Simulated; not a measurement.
# The TiSi2N4 monolayer under a gate

Aim: charge, voltage and capacitance of the TiSi2N4 monolayer in a field-effect set-up.

Main program and level: unnamed code; plane-wave DFT, PBE-D3(BJ), built-in PAW.

## Step 1: The structure

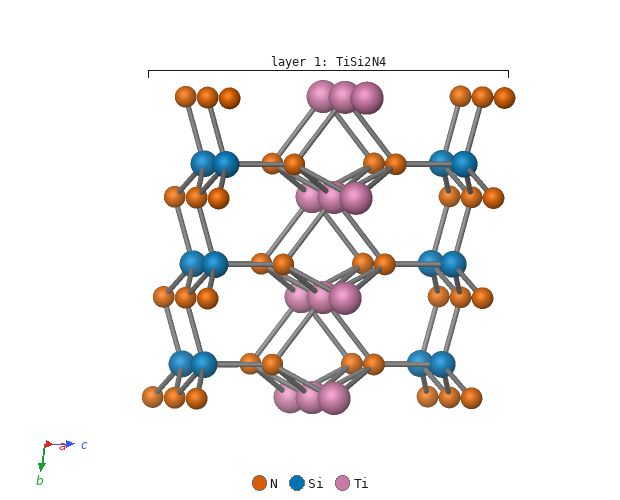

The cell as given, from the side, with the c axis across the page (nitrogen orange, silicon blue, titanium pink). 2×3×1 cells are drawn. Bonds to atoms that aren't drawn are left out. Some periodic images of atoms are drawn too.

The cell holds 7 atoms: 4 N, 2 Si and 1 Ti. Its edges and angles: a = 2.920 Å, b = 2.920 Å, c = 45.043 Å, α = 90.0°, β = 90.0°, γ = 120.0°. Vacuum lies along c.

Structure file:

```xyz
7
Lattice="2.9200 0.0000 0.0000 -1.4600 2.5288 0.0000 0.0000 0.0000 45.0425" Properties=species:S:1:pos:R:3
N     0.0000    0.0000   19.0000
Si    0.0000    1.6859   19.4694
N     0.0000    1.6859   21.2194
Ti    0.0000    0.0000   22.5213
N     0.0000    1.6859   23.8231
Si    0.0000    1.6859   25.5731
N     0.0000    0.0000   26.0425
```

## Step 2: Relaxation

The starting cell is a guess, so the in-plane lattice and the atoms are relaxed first, with the slab cut off from its images along the normal.

input.yaml

```yaml
crystal:
  lattice:
    - [2.92, 0.0, 0.0]
    - [-1.46, 2.5287941791, 0.0]
    - [0.0, 0.0, 45.0425286479]
  atoms:
    - { symbol: "N", position: [0.0, 0.0, 0.4218235648] }
    - { symbol: Si, position: [0.3333333333, 0.6666666667, 0.4322455436] }
    - { symbol: "N", position: [0.3333333333, 0.6666666667, 0.4710977141] }
    - { symbol: Ti, position: [0.0, 0.0, 0.5] }
    - { symbol: "N", position: [0.3333333333, 0.6666666667, 0.5289022859] }
    - { symbol: Si, position: [0.3333333333, 0.6666666667, 0.5677544564] }
    - { symbol: "N", position: [0.0, 0.0, 0.5781764352] }
  periodic: [true, true, false]
kpoints:
  mp_grid: { grid: [12, 12, 1] }
hamiltonian:
  xc: pbe
  dispersion: d3bj
scf:
  occupations: { method: fermi_dirac, width: 0.05 }
  convergence: { dr2_threshold: 1.0e-09 }
relax:
  f_tol: 0.004
  max_steps: 90
  cell: {}
output:
  write_potential: true
  write_density: true
  volumetric_format: npy
```

Launch:

```bash
dft run input.yaml --threads 8 --pin off --max-ram 16384MiB --backend cpu --events-out ev --progress --plain --runs-dir out
```

Numbers of over 12 decimals in the logs are rounded to 6 here.

What it wrote:

```text
Warning: relax.cell: scf.convergence.dr2_threshold = 1e-9 eV is looser than the 2.41007176491e-10 eV advised for a relaxation that steers and ends on the stress (1e-10 eV for each atom of the cell: 7, times the square of relax.cell.stress_2d_tol = 0.05 N/m over 17.0 Å (the atoms' height at the walk's start and 5 Å past either face), 2.934e-2 GPa, over a crystal's default 0.05). What an SCF threshold leaves in a stress goes as its square root, and in the free energy as the threshold itself, and one threshold admits the most on a small cell: [figures from the program's tests cut] Set scf.convergence.dr2_threshold to 2.41007176491e-10 eV or tighter. [rest of the remark cut]
Engine: dft, x86_64-unknown-linux-gnu
Pseudopotentials: kind: paw
Pseudopotential: N, paw, valence charge 5, recommended cutoff 420 eV (normal), N.paw
Pseudopotential: Si, paw, valence charge 4, recommended cutoff 420 eV (normal), Si.paw
Pseudopotential: Ti, paw, valence charge 12, recommended cutoff 420 eV (normal), Ti.paw
Functional definition: PBE
  parameter kappa = 0.804
  parameter beta = 0.066725
  exchange = pbe_x(kappa = kappa, mu = beta*pi^2/3)
  correlation = pbe_c(beta = beta)
Crystal: 7 atoms, lattice volume = 332.598 Å³
Basis set: ecut = 420 eV, 6463 PW (Γ), exchange–correlation on 40×40×640 points (8 copies of the dense FFT grid, shifted against one another)
Bands: 27, of which v1, the nominal top of the filled ones, is band 20 counted from 1 (19 counted from 0)
Symmetry: 12 space group operations
Space group: P-6m2 (ITA 187), of the structure as read, at distance tolerance 6.9e-5 Å
k-points: 19 of 144 (time reversal used)
Non-local potential: N, projectors of the file, l = 0: 2, l = 1: 2, l = 2: 1
Non-local potential: Si, projectors of the file, l = 0: 2, l = 1: 2, l = 2: 2
Non-local potential: Ti, projectors of the file, l = 0: 3, l = 1: 2, l = 2: 3, l = 3: 1
PAW form: soft (Blöchl's): semilocal exchange-correlation on the pseudo side does not see the compensation charge
PAW one-centre angular grid: N, 110 points (default); XC on 64 Gauss nodes
PAW one-centre angular grid: Si, 110 points (default); XC on 64 Gauss nodes
PAW one-centre angular grid: Ti, 590 points (default); XC on 64 Gauss nodes
Initial density: superposition of atomic densities (neutral atoms: chi_scale 0, normalization atom), corrected by the library's trained network
Initial wavefunctions: pseudopotential atomic-orbital guess
Functional: x = pbe(κ = 0.804, μ = 0.219515), c = pbe(β = 0.066725)
SCF iter   1: F=—  HF=-5315.805902 eV  |F-HF|=—  |Δ(HF+E_count)|=         —  Δρ=2.66e-3  dr2=7.90e-2  ethr=1.77e-3  ⟨swp⟩=12.1  Hψ=4062  notcnv=0  defer=19
preconditioner: auto → Resta (q_TF=auto, 1.917 Å⁻¹)  ε∞=2.2  [insulator: Δε(μ)=1.119 eV  Ē_g=10.640 eV  σ=0.050 eV  W_gap=1.00  n_scr=26 (ndim 8)  ℏωp=11.5 eV  f_vac=0.764  D(μ)=0.00/eV (n_scr^D=0)  ε∞_Penn≈2.2  vacuum switching on, ρ_ref=8.2e-3 e/Å³]
SCF iter   2: F=—  HF=-5315.810984 eV  |F-HF|=—  |Δ(HF+E_count)|=   5.08e-3  Δρ=4.47e-3  dr2=1.13e-1  ethr=1.97e-4  ⟨swp⟩=4.4  Hψ=1284  notcnv=0  defer=34
SCF iter   3: F=—  HF=-5315.798121 eV  |F-HF|=—  |Δ(HF+E_count)|=   1.29e-2  Δρ=1.23e-3  dr2=6.51e-3  ethr=1.97e-4  ⟨swp⟩=2.4  Hψ=651  notcnv=0  defer=34
SCF iter   4: F=—  HF=-5315.800579 eV  |F-HF|=—  |Δ(HF+E_count)|=   2.46e-3  Δρ=5.46e-4  dr2=1.24e-3  ethr=1.63e-5  ⟨swp⟩=3.5  Hψ=1114  notcnv=0  defer=34
SCF iter   5: F=—  HF=-5315.800890 eV  |F-HF|=—  |Δ(HF+E_count)|=   3.11e-4  Δρ=1.60e-4  dr2=8.66e-5  ethr=3.11e-6  ⟨swp⟩=2.7  Hψ=878  notcnv=0  defer=34
SCF iter   6: F=—  HF=-5315.800709 eV  |F-HF|=—  |Δ(HF+E_count)|=   1.81e-4  Δρ=6.13e-5  dr2=1.74e-5  ethr=2.17e-7  ⟨swp⟩=3.4  Hψ=1126  notcnv=0  defer=34
SCF iter   7: F=—  HF=-5315.800706 eV  |F-HF|=—  |Δ(HF+E_count)|=   3.15e-6  Δρ=3.30e-5  dr2=3.79e-6  ethr=4.36e-8  ⟨swp⟩=3.0  Hψ=924  notcnv=0  defer=34
SCF iter   8: F=—  HF=-5315.800756 eV  |F-HF|=—  |Δ(HF+E_count)|=   5.06e-5  Δρ=7.36e-6  dr2=2.14e-7  ethr=9.48e-9  ⟨swp⟩=3.1  Hψ=943  notcnv=0  defer=34
SCF iter   9: F=—  HF=-5315.800756 eV  |F-HF|=—  |Δ(HF+E_count)|=   9.11e-8  Δρ=1.71e-6  dr2=8.03e-9  ethr=5.36e-10  ⟨swp⟩=3.3  Hψ=1093  notcnv=0  defer=34
SCF iter  10: F=-5315.800756 eV  HF=-5315.800756 eV  |F-HF|=1.09e-11  |Δ(HF+E_count)|=   4.09e-9  Δρ=2.39e-7  dr2=1.67e-10  ethr=2.50e-12  ⟨swp⟩=10.5  Hψ=4711  notcnv=0
SCF 1 converged in 10 iterations: F = -5315.800756 eV  dr2 = 1.67e-10
  greatest PAW one-centre occupation: 0.999 electrons in one spin orbital (limit 2), on the Ti atom at site 3 (counted from 0), in its partial waves of l = 0
relax step   1: F+E_penalty+E_count = -5315.80075618 eV  Δ(F+E_penalty+E_count) = +0.000e0 eV  max|allowed force component| = 2.566e0 eV/Å  Δτ_max = 0.0000 Å  P = -0.630 N/m  Ω = 332.598 Å³  fix = [c, alpha, beta]  reactions: c -0.000 N/m  (10 SCF iters, accepted)
Crystal: 7 atoms, lattice volume = 336.297 Å³
Basis set: ecut = 420 eV, 6475 PW (Γ), exchange–correlation on 40×40×640 points (8 copies of the dense FFT grid, shifted against one another)
Initial density: handed on by an earlier stage of this run
Initial wavefunctions: those handed on with the density
iter 1 solved again at ethr=2.39e-3 eV; its pass at ethr=3.10e-3 eV (dr2=9.54e-1 eV) is discarded
SCF iter   1: F=—  HF=-5316.356557 eV  |F-HF|=—  |Δ(HF+E_count)|=         —  Δρ=1.61e-2  dr2=9.58e-1  ethr=2.39e-3  ⟨swp⟩=1.8  Hψ=4131  notcnv=0
preconditioner: auto → Resta (q_TF=auto, 1.913 Å⁻¹)  ε∞=2.1  [insulator: Δε(μ)=1.194 eV  Ē_g=10.846 eV  σ=0.050 eV  W_gap=1.00  n_scr=26 (ndim 8)  ℏωp=11.5 eV  f_vac=0.777  D(μ)=0.00/eV (n_scr^D=0)  ε∞_Penn≈2.1  vacuum switching on, ρ_ref=8.5e-3 e/Å³]
SCF iter   2: F=—  HF=-5316.196885 eV  |F-HF|=—  |Δ(HF+E_count)|=   1.60e-1  Δρ=8.04e-3  dr2=2.95e-1  ethr=2.39e-3  ⟨swp⟩=4.2  Hψ=1131  notcnv=0  defer=3
SCF iter   3: F=—  HF=-5316.177159 eV  |F-HF|=—  |Δ(HF+E_count)|=   1.97e-2  Δρ=6.91e-3  dr2=1.95e-1  ethr=7.37e-4  ⟨swp⟩=5.1  Hψ=1433  notcnv=0  defer=33
SCF iter   4: F=—  HF=-5316.153552 eV  |F-HF|=—  |Δ(HF+E_count)|=   2.36e-2  Δρ=2.67e-3  dr2=2.02e-2  ethr=4.87e-4  ⟨swp⟩=3.6  Hψ=991  notcnv=0  defer=33
SCF iter   5: F=—  HF=-5316.152172 eV  |F-HF|=—  |Δ(HF+E_count)|=   1.38e-3  Δρ=7.46e-4  dr2=8.09e-4  ethr=5.04e-5  ⟨swp⟩=3.2  Hψ=1036  notcnv=0  defer=33
SCF iter   6: F=—  HF=-5316.152426 eV  |F-HF|=—  |Δ(HF+E_count)|=   2.54e-4  Δρ=2.37e-4  dr2=9.86e-5  ethr=2.02e-6  ⟨swp⟩=3.1  Hψ=1031  notcnv=0  defer=33
SCF iter   7: F=—  HF=-5316.152306 eV  |F-HF|=—  |Δ(HF+E_count)|=   1.19e-4  Δρ=4.28e-5  dr2=4.43e-6  ethr=2.47e-7  ⟨swp⟩=3.2  Hψ=1032  notcnv=0  defer=33
[...]
SCF iter   8: F=—  HF=-5316.211766 eV  |F-HF|=—  |Δ(HF+E_count)|=   4.55e-5  Δρ=5.03e-6  dr2=6.97e-8  ethr=1.55e-9  ⟨swp⟩=3.5  Hψ=1136  notcnv=0  defer=33
SCF iter   9: F=—  HF=-5316.211766 eV  |F-HF|=—  |Δ(HF+E_count)|=   8.63e-9  Δρ=1.01e-6  dr2=2.17e-9  ethr=1.74e-10  ⟨swp⟩=3.1  Hψ=1087  notcnv=0  defer=33
SCF iter  10: F=-5316.211766 eV  HF=-5316.211766 eV  |F-HF|=7.00e-11  |Δ(HF+E_count)|=   1.22e-9  Δρ=2.06e-7  dr2=9.57e-11  ethr=2.50e-12  ⟨swp⟩=12.6  Hψ=4350  notcnv=0
SCF 3 converged in 10 iterations: F = -5316.211766 eV  dr2 = 9.57e-11
relax step   3: F+E_penalty+E_count = -5316.21176576 eV  Δ(F+E_penalty+E_count) = -5.941e-2 eV  max|allowed force component| = 1.631e-1 eV/Å  Δτ_max = 0.0712 Å  P = +0.128 N/m  Ω = 332.895 Å³  energy of the carried Pulay correction = -1.909e-4 eV  fix = [c, alpha, beta]  reactions: c +0.000 N/m  (10 SCF iters, accepted)
[...]
relax step   4: F+E_penalty+E_count = -5316.21401180 eV  Δ(F+E_penalty+E_count) = -2.246e-3 eV  max|allowed force component| = 6.519e-2 eV/Å  Δτ_max = 0.0054 Å  P = +0.353 N/m  Ω = 332.600 Å³  energy of the carried Pulay correction = -1.478e-6 eV  fix = [c, alpha, beta]  reactions: c +0.000 N/m  (8 SCF iters, accepted)
[...]
relax step   5: F+E_penalty+E_count = -5316.21396549 eV  Δ(F+E_penalty+E_count) = +4.631e-5 eV  max|allowed force component| = 4.734e-2 eV/Å  Δτ_max = 0.0022 Å  P = -0.135 N/m  Ω = 332.956 Å³  energy of the carried Pulay correction = -2.302e-4 eV  fix = [c, alpha, beta]  reactions: c -0.000 N/m  (9 SCF iters, accepted)
[...]
relax step   6: F+E_penalty+E_count = -5316.21410207 eV  Δ(F+E_penalty+E_count) = -1.366e-4 eV  max|allowed force component| = 2.144e-4 eV/Å  Δτ_max = 0.0009 Å  P = -0.000 N/m  Ω = 332.849 Å³  energy of the carried Pulay correction = -1.615e-4 eV  fix = [c, alpha, beta]  reactions: c -0.000 N/m  (8 SCF iters, accepted)
Initial wavefunctions: pseudopotential atomic-orbital guess (no wavefunctions were taken with the density)
iter 1 solved again at ethr=2.20e-7 eV; its pass at ethr=3.10e-3 eV (dr2=8.82e-5 eV) is discarded
SCF iter   1: F=—  HF=-5316.214399 eV  |F-HF|=—  |Δ(HF+E_count)|=         —  Δρ=6.47e-6  dr2=2.20e-8  ethr=2.20e-7  ⟨swp⟩=6.6  Hψ=6835  notcnv=0
eigensolver tolerance schedule: the retry pair's looser diagonalisation over-reported the residual by 3998.99 of it (diagonalisation noise at 0.40 of the residual, at the tolerance the schedule requests for it); recorded, not acted on — ethr = c·dr2/N_el stays at c = 1.0e-1
preconditioner: auto → Resta (q_TF=auto, 1.917 Å⁻¹)  ε∞=2.1  [insulator: Δε(μ)=1.369 eV  Ē_g=10.867 eV  σ=0.050 eV  W_gap=1.00  n_scr=26 (ndim 8)  ℏωp=11.5 eV  f_vac=0.769  D(μ)=0.00/eV (n_scr^D=0)  ε∞_Penn≈2.1  vacuum switching on, ρ_ref=8.6e-3 e/Å³]
SCF iter   2: F=—  HF=-5316.214270 eV  |F-HF|=—  |Δ(HF+E_count)|=   1.28e-4  Δρ=3.31e-6  dr2=1.22e-8  ethr=5.51e-11  ⟨swp⟩=6.0  Hψ=2016  notcnv=0
SCF iter   3: F=—  HF=-5316.214277 eV  |F-HF|=—  |Δ(HF+E_count)|=   6.96e-6  Δρ=2.38e-6  dr2=2.92e-9  ethr=3.05e-11  ⟨swp⟩=2.6  Hψ=765  notcnv=0
SCF iter   4: F=—  HF=-5316.214290 eV  |F-HF|=—  |Δ(HF+E_count)|=   1.23e-5  Δρ=9.20e-7  dr2=4.26e-9  ethr=7.30e-12  ⟨swp⟩=3.9  Hψ=1179  notcnv=0
SCF iter   5: F=-5316.214292 eV  HF=-5316.214291 eV  |F-HF|=4.18e-7  |Δ(HF+E_count)|=   1.56e-6  Δρ=3.72e-7  dr2=6.98e-10  ethr=2.50e-12  ⟨swp⟩=15.5  Hψ=5003  notcnv=0
SCF 7 converged in 5 iterations: F = -5316.214292 eV  dr2 = 6.98e-10
relax step   7: F+E_penalty+E_count = -5316.21429167 eV  Δ(F+E_penalty+E_count) = -1.896e-4 eV  max|allowed force component| = 1.632e-4 eV/Å  Δτ_max = 0.0000 Å  P = +0.008 N/m  Ω = 332.849 Å³  fix = [c, alpha, beta]  reactions: c +0.000 N/m  stress off target by 7.93e-3 N/m on what of the cell is left free  SCF on the basis re-selected at this cell (its energy is not comparable with the rows above)  (5 SCF iters)
basis re-selected at this cell: Δ(F+E_penalty+E_count) = -1.896e-4 eV, ΔP = +0.008 N/m vs the last step (what re-selecting the basis moved, of the pressure what is left beyond the Pulay correction that the steps carried, after the strain that the cell walked since its last selection, with what the two solves' SCF thresholds leave and, on support functions, any second-order correction that the steps lacked; it is no m [...]
WARN: The output density's exchange-correlation potential varies sharply where the density is thin. Do not read a vacuum level from v_tot or v_xc, or from such a field of the output density. On a cell that repeats whose density bears no net charge and no dipole along the vacuum's axis use v_es (v_loc + v_h of the components); under efield.dipole_correction with no amplitude use v_es + v_field, which holds any externa [...]
SCF converged after 5 iterations
Free energy (F): -5316.214292 eV
Harris-Foulkes:  -5316.214291 eV  (|F-HF|=4.18e-7)
Internal energy: -5316.214291 eV  (E = F + TS)
E sigma→0 (E₀):  -5316.214292 eV
Entropy (-TS):   -0.000000 eV (-0.000 meV/atom)
Fermi energy:    -6.023914 eV
--- Per-component energies (eV) ---
  E_band       = -772.758346
  E_kinetic    = 897.102044
  E_local      = -170954.268324  (includes V_loc(G=0)·N_el)
  E_nonlocal   = 235.041927
  E_hartree    = 84915.126416
  E_xc         = -454.662076
  E_vxc        = -529.716019  (∫ρ·V_xc dr)
  E_paw        = -2581.873877  (= ΣΔE_a)
  E_vpaw       = -251.170360  (= ΣTr[D̂ρ^β])
  E_aug_tail   = 0.000528  (compensation charges beyond the density's cutoff)
  E_ewald      = 82629.109799
  E_disp       = -1.790730  (pairwise vdW)
  E_smearing   = -0.000000  (= −TS)
  E_closure    = 0.000000  (closes the sum)
  Σ components = -5316.214292   (vs F -5316.214292, Δ=0.00e0)
--- Forces (eV/Å), atoms counted from 1 ---
  atom   1  N     -0.00000000    -0.00000000     0.00011206
  atom   2  Si    -0.00000000     0.00000000     0.00009130
  atom   3  N      0.00000000    -0.00000000    -0.00016318
  atom   4  Ti     0.00000000    -0.00000000     0.00000000
  atom   5  N      0.00000000    -0.00000000     0.00016318
  atom   6  Si    -0.00000000     0.00000000    -0.00009130
  atom   7  N     -0.00000000    -0.00000000    -0.00011206
  max |Σ_I F_I| component: 8.14e-16 eV/Å
--- 2D stress c σ (N/m, compression-positive) ---
        0.007934       0.000000       0.000000
        0.000000       0.007934       0.000000
        0.000000       0.000000       0.000000
  P = ½ c Tr σ = 0.0079 N/m
--- Band table (eV; the first three rows and the last of 19) ---
  k-point 0: bands = [... 16 lower, -8.3865, -7.2488, -7.1111, -7.1111, -4.2761, -2.2195, -2.2195, -2.1129, ... 3 higher]
  k-point 1: bands = [... 16 lower, -8.2986, -7.3904, -7.2335, -7.0508, -4.3383, -2.3315, -2.3185, -2.1537, ... 3 higher]
  k-point 2: bands = [... 16 lower, -8.0622, -7.7258, -7.5383, -7.1164, -4.6535, -2.4092, -2.3310, -2.2607, ... 3 higher]
  k-point 18: bands = [... 16 lower, -9.3766, -9.0046, -7.3025, -6.6487, -4.8110, -3.3136, -1.9810, -1.5773, ... 3 higher]
  the weakly bound empty levels are not read free of the cell's end (no_gap_told)
--- Relaxed structure (6 steps of the walk, 6 accepted, 1 SCFs on fresh bases) ---
  F+E_penalty+E_count = -5316.21429167 eV   max|allowed force component| = 1.632e-4 eV/Å   (the final SCF, on the basis selected at the relaxed cell)
  cell:  # Å, volume = 332.8492 Å³
    - [2.921104, 0, 0.0]
    - [-1.460552, 2.529751, 0.0]
    - [0.0, 0.0, 45.0425286479]
  atoms:
    - { symbol: N, position: [1.0573552618554996e-17, -5.1357255561990634e-17, 0.423708] }
    - { symbol: Si, position: [0.333333, 0.666667, 0.435146] }
    - { symbol: N, position: [0.333333, 0.666667, 0.473916] }
    - { symbol: Ti, position: [1.0573552618555009e-17, -5.135725556199062e-17, 0.500000] }
    - { symbol: N, position: [0.333333, 0.666667, 0.526084] }
    - { symbol: Si, position: [0.333333, 0.666667, 0.564854] }
    - { symbol: N, position: [1.0573552618554996e-17, -5.1357255561990634e-17, 0.576292] }
```

Wall time 17 s (8 threads of AMD EPYC 7B13 (Zen 3), shared host); peak memory 0.98 GiB.

Relaxation path:

| step | energy less that of the first step (eV) | largest force component (eV/Å) | volume (Å³) |
| --- | --- | --- | --- |
| 1 | 0.0000 | 2.5658 | 332.60 |
| 2 | -0.3516 | 0.9391 | 336.30 |
| 3 | -0.4110 | 0.1631 | 332.89 |
| 4 | -0.4133 | 0.0652 | 332.60 |
| 5 | -0.4132 | 0.0473 | 332.96 |
| 6 | -0.4133 | 0.0002 | 332.85 |
| 7* | -0.4135 | 0.0002 | 332.85 |

Relaxation steps marked * repeat the geometry before them on a plane-wave basis chosen anew for their cell, so energy and pressure can jump there.

Forces are held to the 12 operations that the run works with; a distortion that breaks them can't arise in this run.

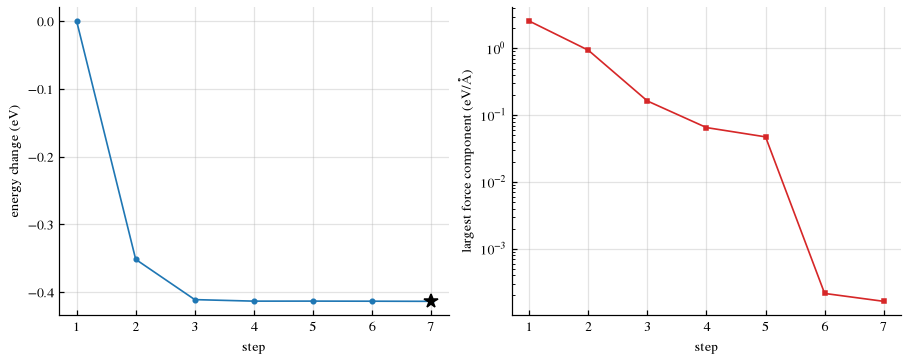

Energy and largest force along the relaxation. Stars mark steps on a basis chosen anew.

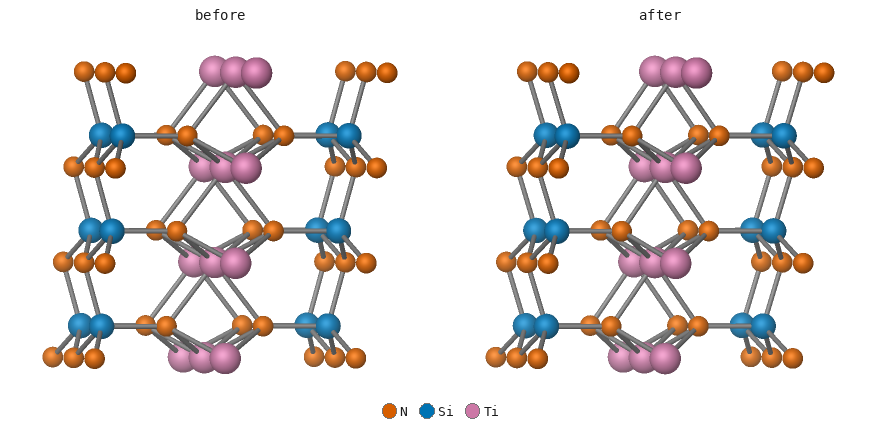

Before and after, at one scale. Bonds to atoms that aren't drawn are left out.

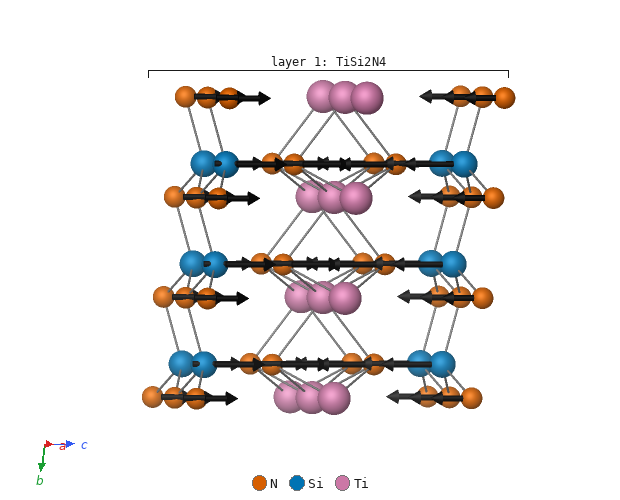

Displacements in the relaxation, exaggerated, measured against the changing cell; the longest in the cell stands for 0.13 Å. Bonds to atoms that aren't drawn are left out. 2×3×1 cells are drawn. Some periodic images of atoms are drawn too.

| cell as run | before | after | change |
| --- | --- | --- | --- |
| a (Å) | 2.920 | 2.921 | +0.0 % |
| b (Å) | 2.920 | 2.921 | +0.0 % |

The atoms that moved most (Å, along periodic axes as changes of fractional coordinates times the final cell, across vacuum about the mean position):

| atom | dx | dy | dz | length |
| --- | --- | --- | --- | --- |
| Si6 | 0.000 | 0.000 | -0.131 | 0.131 |
| Si2 | 0.000 | 0.000 | 0.131 | 0.131 |
| N5 | 0.000 | 0.000 | -0.127 | 0.127 |
| N3 | 0.000 | 0.000 | 0.127 | 0.127 |
| N7 | 0.000 | 0.000 | -0.085 | 0.085 |
| N1 | 0.000 | 0.000 | 0.085 | 0.085 |

Final coordinates:

```xyz
7
Lattice="2.9211 0.0000 0.0000 -1.4606 2.5298 0.0000 0.0000 0.0000 45.0425" Properties=species:S:1:pos:R:3
N     0.0000    0.0000   19.0849
Si    0.0000    1.6865   19.6001
N     0.0000    1.6865   21.3464
Ti    0.0000    0.0000   22.5213
N     0.0000    1.6865   23.6962
Si    0.0000    1.6865   25.4425
N     0.0000    0.0000   25.9577
```

The lattice constant a goes from 2.920 to 2.921 Å.

(Part 1 of 4 ends here.)

[Logs are printed without paths, hosts, clocks, repeated set-up lines and the standing remarks that a program may print on its own settings, such as how far it seeks lower states.]

[Hosts, paths, dates, database ids (printed as entryN), source tags and the programs' standing remarks are cut or masked in the printed files.]

[Maps of the electrostatic potential energy from the program leave out the sawtooth potential of an applied field or a dipole correction, so their vacuum need not be flat; planar profiles and work functions include it.]
